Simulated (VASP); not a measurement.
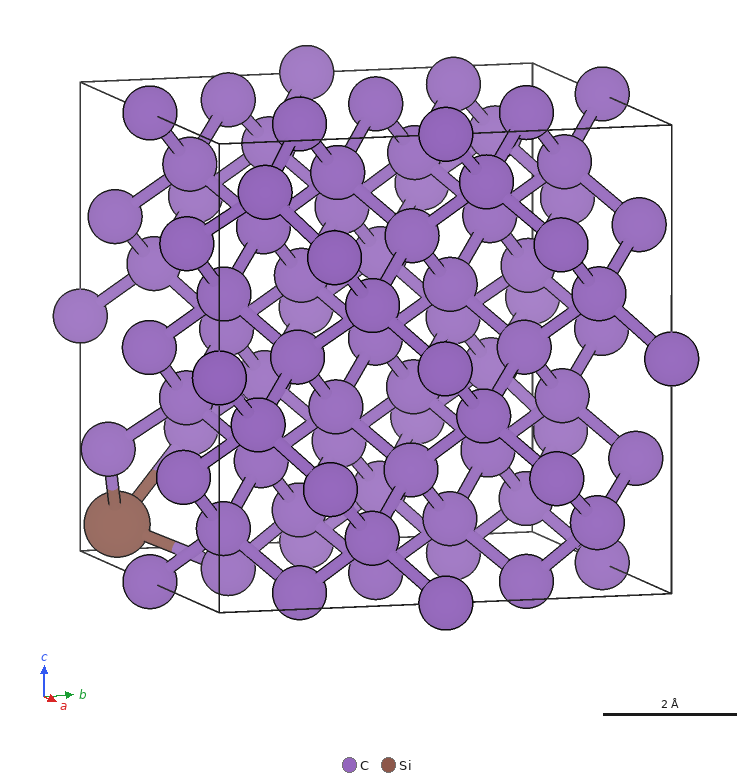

The input geometry (ball-and-stick view of the cell of the calculation, seen slightly off an axis). Near neighbours in the crystal (not all of them lie inside the picture): C has 3 C at 1.52 to 1.55 Å and 1 Si at 1.98 Å; C has 4 C at 1.52 to 1.57 Å; Si has 6 C at 1.98 Å.

SiC₆₂ (charge −1): geometry relaxation (part 1 of 7)

System: SiC₆₂ (defect cell, 63 atoms in the cell, total charge −1).
Method: Kohn-Sham DFT of a periodic cell, PBE, VASP PAW PBE potentials, recommended, spin-polarised (VASP 6.6.1).

## OSZICAR
```
N       E                     dE             d eps       ncg     rms          rms(c)
DAV:   1     0.185879404213E+04    0.18588E+04   -0.13744E+05   576   0.153E+03
DAV:   2    -0.399174968261E+03   -0.22580E+04   -0.21790E+04   784   0.361E+02
DAV:   3    -0.564285358495E+03   -0.16511E+03   -0.16321E+03   656   0.980E+01
DAV:   4    -0.568649519206E+03   -0.43642E+01   -0.43372E+01   648   0.184E+01
DAV:   5    -0.568759834001E+03   -0.11031E+00   -0.11011E+00   664   0.273E+00    0.327E+01
RMM:   6    -0.551250101559E+03    0.17510E+02   -0.15614E+01   576   0.961E+00    0.192E+01
RMM:   7    -0.546151329318E+03    0.50988E+01   -0.20532E+01   580   0.117E+01    0.541E+00
RMM:   8    -0.546200620630E+03   -0.49291E-01   -0.16197E+00   576   0.401E+00    0.333E+00
RMM:   9    -0.546267771612E+03   -0.67151E-01   -0.80365E-01   578   0.186E+00    0.193E+00
RMM:  10    -0.546232716134E+03    0.35055E-01   -0.99262E-02   576   0.833E-01    0.126E+00
RMM:  11    -0.546217073845E+03    0.15642E-01   -0.15410E-01   587   0.681E-01    0.104E+00
RMM:  12    -0.546209652105E+03    0.74217E-02   -0.18055E-02   576   0.346E-01    0.696E-01
RMM:  13    -0.546215742208E+03   -0.60901E-02   -0.34645E-02   592   0.310E-01    0.110E+00
RMM:  14    -0.546207036724E+03    0.87055E-02   -0.13243E-02   587   0.223E-01    0.797E-01
RMM:  15    -0.546208888980E+03   -0.18523E-02   -0.94128E-04   577   0.786E-02    0.876E-01
RMM:  16    -0.546209325924E+03   -0.43694E-03   -0.25279E-04   580   0.331E-02    0.881E-01
RMM:  17    -0.546212695501E+03   -0.33696E-02   -0.25672E-02  1011   0.256E-01    0.916E-01
RMM:  18    -0.546208762257E+03    0.39332E-02   -0.43982E-03   790   0.121E-01    0.809E-01
RMM:  19    -0.546207285428E+03    0.14768E-02   -0.12703E-03   693   0.647E-02    0.730E-01
RMM:  20    -0.546206687315E+03    0.59811E-03   -0.21942E-03   763   0.802E-02    0.803E-01
RMM:  21    -0.546206464919E+03    0.22240E-03   -0.39909E-04   585   0.630E-02    0.745E-01
RMM:  22    -0.546206943371E+03   -0.47845E-03   -0.16668E-03   728   0.703E-02    0.780E-01
RMM:  23    -0.546206558040E+03    0.38533E-03   -0.33475E-04   587   0.602E-02    0.742E-01
RMM:  24    -0.546206232538E+03    0.32550E-03   -0.10972E-04   581   0.277E-02    0.726E-01
RMM:  25    -0.546206382245E+03   -0.14971E-03   -0.42812E-04   714   0.359E-02    0.747E-01
RMM:  26    -0.546206226707E+03    0.15554E-03   -0.42056E-04   679   0.614E-02    0.730E-01
RMM:  27    -0.546206159369E+03    0.67338E-04   -0.10794E-04   584   0.403E-02    0.704E-01
RMM:  28    -0.546206459892E+03   -0.30052E-03   -0.23648E-04   668   0.297E-02    0.757E-01
RMM:  29    -0.546206181516E+03    0.27838E-03   -0.26888E-04   649   0.569E-02    0.713E-01
RMM:  30    -0.546206252666E+03   -0.71150E-04   -0.13782E-04   626   0.258E-02    0.736E-01
RMM:  31    -0.546206349256E+03   -0.96590E-04   -0.37999E-04   691   0.605E-02    0.738E-01
RMM:  32    -0.546206251088E+03    0.98168E-04   -0.28456E-04   681   0.487E-02    0.731E-01
RMM:  33    -0.546206301739E+03   -0.50651E-04   -0.22519E-04   656   0.469E-02    0.731E-01
RMM:  34    -0.546206361334E+03   -0.59595E-04   -0.23667E-04   662   0.459E-02    0.731E-01
RMM:  35    -0.546206232308E+03    0.12903E-03   -0.19550E-04   650   0.456E-02    0.725E-01
RMM:  36    -0.546206224034E+03    0.82734E-05   -0.13729E-04   615   0.437E-02    0.725E-01
RMM:  37    -0.546206155618E+03    0.68417E-04   -0.10851E-04   600   0.419E-02    0.721E-01
RMM:  38    -0.546206192656E+03   -0.37039E-04   -0.97644E-05   595   0.412E-02    0.724E-01
RMM:  39    -0.546206164253E+03    0.28404E-04   -0.10105E-04   598   0.415E-02    0.722E-01
RMM:  40    -0.546206289533E+03   -0.12528E-03   -0.16098E-04   649   0.436E-02    0.734E-01
RMM:  41    -0.546206178827E+03    0.11071E-03   -0.19756E-04   657   0.468E-02    0.726E-01
RMM:  42    -0.546206291568E+03   -0.11274E-03   -0.19864E-04   657   0.466E-02    0.734E-01
RMM:  43    -0.546206131768E+03    0.15980E-03   -0.16476E-04   653   0.449E-02    0.722E-01
RMM:  44    -0.546206257725E+03   -0.12596E-03   -0.14662E-04   639   0.441E-02    0.731E-01
RMM:  45    -0.546206105681E+03    0.15204E-03   -0.13057E-04   629   0.434E-02    0.719E-01
RMM:  46    -0.546206220879E+03   -0.11520E-03   -0.10825E-04   614   0.418E-02    0.728E-01
RMM:  47    -0.546206116560E+03    0.10432E-03   -0.94711E-05   605   0.417E-02    0.713E-01
RMM:  48    -0.546206259151E+03   -0.14259E-03   -0.96817E-05   639   0.360E-02    0.732E-01
RMM:  49    -0.546206131619E+03    0.12753E-03   -0.14683E-04   640   0.484E-02    0.719E-01
RMM:  50    -0.546206232328E+03   -0.10071E-03   -0.11977E-04   634   0.415E-02    0.729E-01
RMM:  51    -0.546206110018E+03    0.12231E-03   -0.12675E-04   637   0.442E-02    0.720E-01
RMM:  52    -0.546206241634E+03   -0.13162E-03   -0.12433E-04   637   0.427E-02    0.729E-01
RMM:  53    -0.546206086746E+03    0.15489E-03   -0.11390E-04   631   0.428E-02    0.718E-01
RMM:  54    -0.546206252605E+03   -0.16586E-03   -0.11980E-04   629   0.428E-02    0.731E-01
RMM:  55    -0.546206075447E+03    0.17716E-03   -0.11319E-04   629   0.426E-02    0.716E-01
RMM:  56    -0.546206267662E+03   -0.19222E-03   -0.11460E-04   624   0.419E-02    0.731E-01
RMM:  57    -0.546206101627E+03    0.16604E-03   -0.12405E-04   627   0.437E-02    0.717E-01
RMM:  58    -0.546206206155E+03   -0.10453E-03   -0.99872E-05   617   0.415E-02    0.728E-01
RMM:  59    -0.546206083793E+03    0.12236E-03   -0.98608E-05   618   0.421E-02    0.716E-01
RMM:  60    -0.546206244949E+03   -0.16116E-03   -0.10603E-04   620   0.417E-02    0.730E-01
RMM:  61    -0.546206185366E+03    0.59583E-04   -0.72520E-05   585   0.409E-02    0.716E-01
RMM:  62    -0.546206030682E+03    0.15468E-03   -0.14844E-05   555   0.159E-02    0.710E-01
RMM:  63    -0.546206073209E+03   -0.42526E-04   -0.27503E-05   609   0.169E-02    0.723E-01
RMM:  64    -0.546206131154E+03   -0.57946E-04   -0.10502E-04   617   0.512E-02    0.711E-01
RMM:  65    -0.546206024779E+03    0.10638E-03   -0.24793E-05   582   0.238E-02    0.716E-01
RMM:  66    -0.546206162590E+03   -0.13781E-03   -0.78374E-05   615   0.434E-02    0.720E-01
RMM:  67    -0.546206086788E+03    0.75802E-04   -0.63474E-05   598   0.395E-02    0.709E-01
RMM:  68    -0.546206074886E+03    0.11902E-04   -0.18928E-05   595   0.127E-02    0.723E-01
RMM:  69    -0.546206126238E+03   -0.51352E-04   -0.10252E-04   612   0.513E-02    0.712E-01
RMM:  70    -0.546206019605E+03    0.10663E-03   -0.23267E-05   569   0.238E-02    0.709E-01
RMM:  71    -0.546206074159E+03   -0.54554E-04   -0.22350E-05   595   0.186E-02    0.722E-01
RMM:  72    -0.546206140998E+03   -0.66839E-04   -0.94130E-05   600   0.500E-02    0.712E-01
RMM:  73    -0.546206019905E+03    0.12109E-03   -0.88586E-06   516   0.141E-02    0.708E-01
RMM:  74    -0.546205993737E+03    0.26168E-04   -0.62779E-06   457   0.762E-03    0.719E-01
RMM:  75    -0.546206099714E+03   -0.10598E-03   -0.97864E-05   598   0.507E-02    0.711E-01
RMM:  76    -0.546206074505E+03    0.25209E-04   -0.37343E-05   601   0.290E-02    0.719E-01
RMM:  77    -0.546206080815E+03   -0.63101E-05   -0.89717E-05   603   0.475E-02    0.712E-01
RMM:  78    -0.546206083875E+03   -0.30597E-05   -0.41728E-05   591   0.316E-02    0.718E-01
RMM:  79    -0.546206104977E+03   -0.21102E-04   -0.77792E-05   595   0.449E-02    0.713E-01
RMM:  80    -0.546206045874E+03    0.59104E-04   -0.31805E-05   575   0.281E-02    0.713E-01
RMM:  81    -0.546206067401E+03   -0.21528E-04   -0.47620E-05   593   0.346E-02    0.718E-01
RMM:  82    -0.546206095185E+03   -0.27784E-04   -0.71749E-05   592   0.436E-02    0.711E-01
RMM:  83    -0.546206014738E+03    0.80447E-04   -0.20031E-05   565   0.214E-02    0.717E-01
RMM:  84    -0.546206091377E+03   -0.76638E-04   -0.85843E-05   598   0.475E-02    0.713E-01
RMM:  85    -0.546206066271E+03    0.25106E-04   -0.43479E-05   584   0.331E-02    0.717E-01
RMM:  86    -0.546206087659E+03   -0.21388E-04   -0.71590E-05   590   0.433E-02    0.712E-01
RMM:  87    -0.546206050357E+03    0.37301E-04   -0.30060E-05   577   0.273E-02    0.716E-01
RMM:  88    -0.546206083932E+03   -0.33575E-04   -0.67961E-05   589   0.426E-02    0.711E-01
RMM:  89    -0.546206033751E+03    0.50181E-04   -0.23653E-05   572   0.238E-02    0.716E-01
RMM:  90    -0.546206085895E+03   -0.52145E-04   -0.70611E-05   591   0.436E-02    0.711E-01
RMM:  91    -0.546206015152E+03    0.70744E-04   -0.21333E-05   565   0.227E-02    0.716E-01
RMM:  92    -0.546206088280E+03   -0.73129E-04   -0.75063E-05   589   0.451E-02    0.709E-01
RMM:  93    -0.546206002007E+03    0.86274E-04   -0.14577E-05   530   0.186E-02    0.717E-01
RMM:  94    -0.546206088491E+03   -0.86484E-04   -0.85889E-05   590   0.482E-02    0.710E-01
RMM:  95    -0.546206049856E+03    0.38635E-04   -0.21193E-05   544   0.237E-02    0.714E-01
RMM:  96    -0.546206061158E+03   -0.11301E-04   -0.42147E-05   566   0.339E-02    0.710E-01
RMM:  97    -0.546206012210E+03    0.48948E-04   -0.16442E-05   540   0.196E-02    0.715E-01
RMM:  98    -0.546206105639E+03   -0.93429E-04   -0.59889E-05   579   0.409E-02    0.712E-01
RMM:  99    -0.546206040389E+03    0.65251E-04   -0.15517E-05   514   0.205E-02    0.710E-01
RMM: 100    -0.546205975077E+03    0.65311E-04   -0.75174E-06   476   0.119E-02
   1 F= -.54620598E+03 E0= -.54620598E+03  d E =-.546206E+03  mag=     1.0000
       N       E                     dE             d eps       ncg     rms          rms(c)
DAV:   1    -0.545714879384E+03    0.49116E+00   -0.69883E+01   624   0.261E+01    0.170E+00
RMM:   2    -0.545793003329E+03   -0.78124E-01   -0.10880E+00   576   0.318E+00    0.100E+00
RMM:   3    -0.545791800292E+03    0.12030E-02   -0.16851E-01   583   0.121E+00    0.460E-01
RMM:   4    -0.545793218443E+03   -0.14182E-02   -0.36749E-02   585   0.508E-01    0.193E-01
RMM:   5    -0.545793887486E+03   -0.66904E-03   -0.75356E-03   613   0.219E-01    0.103E-01
RMM:   6    -0.545794016629E+03   -0.12914E-03   -0.15541E-03   592   0.952E-02    0.438E-02
RMM:   7    -0.545794038640E+03   -0.22011E-04   -0.27166E-04   609   0.410E-02    0.226E-02
RMM:   8    -0.545794038585E+03    0.54672E-07   -0.57490E-05   585   0.191E-02    0.110E-02
RMM:   9    -0.545794040223E+03   -0.16378E-05   -0.15290E-05   587   0.102E-02    0.329E-03
RMM:  10    -0.545794040268E+03   -0.44840E-07   -0.25888E-06   353   0.443E-03
   2 F= -.54579404E+03 E0= -.54579404E+03  d E =0.411935E+00  mag=     1.0000
       N       E                     dE             d eps       ncg     rms          rms(c)
DAV:   1    -0.546247249037E+03   -0.45321E+00   -0.35241E+01   624   0.184E+01    0.103E+00
RMM:   2    -0.546286289703E+03   -0.39041E-01   -0.51162E-01   576   0.220E+00    0.661E-01
RMM:   3    -0.546286790084E+03   -0.50038E-03   -0.79245E-02   580   0.839E-01    0.244E-01
RMM:   4    -0.546287954832E+03   -0.11647E-02   -0.17782E-02   598   0.339E-01    0.120E-01
RMM:   5    -0.546288352219E+03   -0.39739E-03   -0.31221E-03   598   0.145E-01    0.101E-01
RMM:   6    -0.546288359483E+03   -0.72633E-05   -0.94966E-04   587   0.686E-02    0.596E-02
RMM:   7    -0.546288400538E+03   -0.41055E-04   -0.36189E-04   582   0.426E-02    0.592E-02
RMM:   8    -0.546288376976E+03    0.23562E-04   -0.11827E-04   580   0.249E-02    0.128E-02
RMM:   9    -0.546288378603E+03   -0.16262E-05   -0.29778E-05   584   0.120E-02    0.145E-02
RMM:  10    -0.546288376688E+03    0.19150E-05   -0.10109E-05   522   0.726E-03    0.322E-03
RMM:  11    -0.546288376584E+03    0.10369E-06   -0.14037E-06   339   0.310E-03
   3 F= -.54628838E+03 E0= -.54628838E+03  d E =-.824015E-01  mag=     1.0000
       N       E                     dE             d eps       ncg     rms          rms(c)
DAV:   1    -0.546288363434E+03    0.13254E-04   -0.23389E-03   648   0.151E-01    0.835E-03
RMM:   2    -0.546288366273E+03   -0.28390E-05   -0.34550E-05   576   0.179E-02    0.550E-03
RMM:   3    -0.546288366369E+03   -0.96108E-07   -0.49392E-06   437   0.677E-03
   4 F= -.54628837E+03 E0= -.54628837E+03  d E =-.823913E-01  mag=     1.0000
       N       E                     dE             d eps       ncg     rms          rms(c)
DAV:   1    -0.546292676846E+03   -0.43106E-02   -0.15063E+00   624   0.365E+00    0.253E-01
RMM:   2    -0.546293916883E+03   -0.12400E-02   -0.22019E-02   576   0.453E-01    0.144E-01
RMM:   3    -0.546293939907E+03   -0.23025E-04   -0.43967E-03   584   0.169E-01    0.647E-02
RMM:   4    -0.546293974937E+03   -0.35030E-04   -0.81848E-04   603   0.677E-02    0.327E-02
RMM:   5    -0.546293983839E+03   -0.89017E-05   -0.13214E-04   607   0.287E-02    0.165E-02
RMM:   6    -0.546293986359E+03   -0.25198E-05   -0.31099E-05   590   0.128E-02    0.860E-03
RMM:   7    -0.546293986706E+03   -0.34686E-06   -0.48856E-06   410   0.562E-03
   5 F= -.54629399E+03 E0= -.54629399E+03  d E =-.562034E-02  mag=     1.0000
       N       E                     dE             d eps       ncg     rms          rms(c)
DAV:   1    -0.546294321131E+03   -0.33477E-03   -0.61667E-02   608   0.739E-01    0.507E-02
RMM:   2    -0.546294369802E+03   -0.48671E-04   -0.88589E-04   576   0.910E-02    0.291E-02
RMM:   3    -0.546294369808E+03   -0.58715E-08   -0.17667E-04   584   0.339E-02    0.125E-02
RMM:   4    -0.546294371322E+03   -0.15141E-05   -0.32986E-05   604   0.135E-02    0.636E-03
RMM:   5    -0.546294371634E+03   -0.31251E-06   -0.50927E-06   413   0.558E-03
   6 F= -.54629437E+03 E0= -.54629437E+03  d E =-.600527E-02  mag=     1.0000
       N       E                     dE             d eps       ncg     rms          rms(c)
DAV:   1    -0.546294858752E+03   -0.48743E-03   -0.45913E-01   624   0.214E+00    0.122E-01
RMM:   2    -0.546295353708E+03   -0.49496E-03   -0.63009E-03   576   0.247E-01    0.733E-02
RMM:   3    -0.546295404720E+03   -0.51013E-04   -0.12272E-03   591   0.891E-02    0.357E-02
RMM:   4    -0.546295412909E+03   -0.81889E-05   -0.22536E-04   604   0.363E-02    0.146E-02
RMM:   5    -0.546295416023E+03   -0.31141E-05   -0.34065E-05   607   0.149E-02    0.875E-03
RMM:   6    -0.546295416402E+03   -0.37842E-06   -0.69263E-06   448   0.653E-03
   7 F= -.54629542E+03 E0= -.54629542E+03  d E =-.104477E-02  mag=     1.0000
       N       E                     dE             d eps       ncg     rms          rms(c)
DAV:   1    -0.546295726398E+03   -0.31037E-03   -0.53030E-02   624   0.726E-01    0.414E-02
RMM:   2    -0.546295782211E+03   -0.55814E-04   -0.71235E-04   576   0.829E-02    0.249E-02
RMM:   3    -0.546295788138E+03   -0.59266E-05   -0.13965E-04   591   0.299E-02    0.121E-02
RMM:   4    -0.546295789111E+03   -0.97277E-06   -0.25376E-05   600   0.122E-02    0.499E-03
RMM:   5    -0.546295789532E+03   -0.42098E-06   -0.39265E-06   391   0.514E-03
   8 F= -.54629579E+03 E0= -.54629579E+03  d E =-.141790E-02  mag=     1.0000
       N       E                     dE             d eps       ncg     rms          rms(c)
DAV:   1    -0.546295933485E+03   -0.14437E-03   -0.74252E-02   608   0.866E-01    0.483E-02
RMM:   2    -0.546295994634E+03   -0.61149E-04   -0.90657E-04   576   0.944E-02    0.293E-02
RMM:   3    -0.546296000533E+03   -0.58990E-05   -0.21375E-04   588   0.370E-02    0.109E-02
RMM:   4    -0.546296004238E+03   -0.37049E-05   -0.42544E-05   618   0.152E-02    0.677E-03
RMM:   5    -0.546296004726E+03   -0.48841E-06   -0.56289E-06   435   0.610E-03
   9 F= -.54629600E+03 E0= -.54629600E+03  d E =-.215194E-03  mag=     1.0000
       N       E                     dE             d eps       ncg     rms          rms(c)
DAV:   1    -0.546296048304E+03   -0.44067E-04   -0.69966E-03   608   0.266E-01    0.146E-02
RMM:   2    -0.546296053856E+03   -0.55515E-05   -0.83460E-05   576   0.286E-02    0.870E-03
RMM:   3    -0.546296054346E+03   -0.49004E-06   -0.19273E-05   588   0.111E-02    0.379E-03
RMM:   4    -0.546296054661E+03   -0.31454E-06   -0.36632E-06   380   0.460E-03
  10 F= -.54629605E+03 E0= -.54629605E+03  d E =-.265129E-03  mag=     1.0000
```

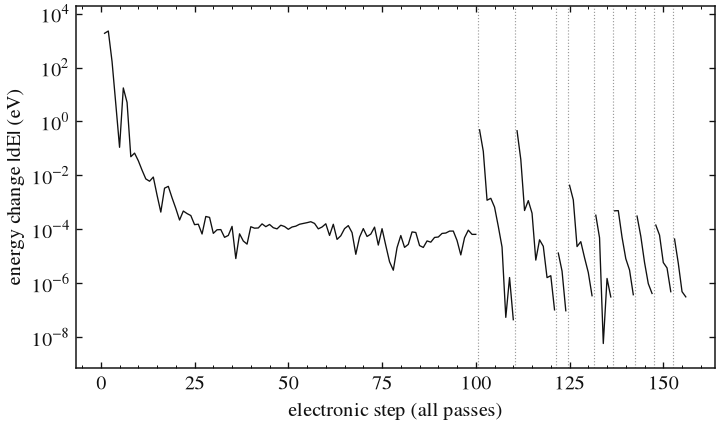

Convergence of the self-consistent field: energy change |dE| against the electronic step. Each stretch between dotted lines is the SCF of one geometry step of a relaxation. The 10 ionic steps take 3 to 100 electronic steps each. The density is held fixed in the first few steps, and dE rises again when its update begins.

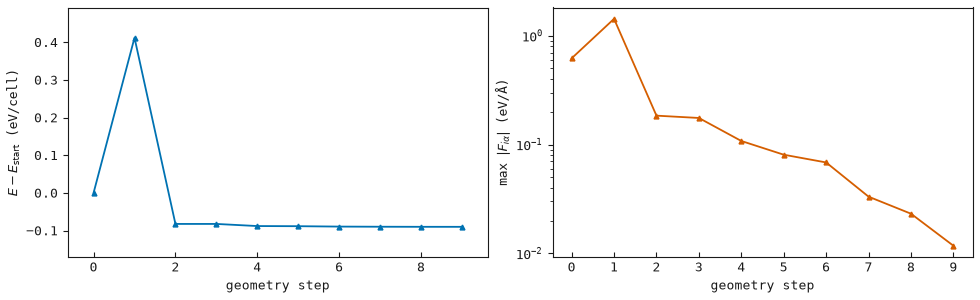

Progress of the relaxation, step by step (steps are counted from 0).

Time and hardware: the PBE relaxation behind this (63 atoms in its input) took 32 min (wall time) on one NVIDIA H100 GPU, with one MPI rank of AMD EPYC 7R13 (Zen 3). Command: `mpirun -np 1 vasp_gam > vasp.out`. The host and GPU were shared with other jobs, which can slow a run.
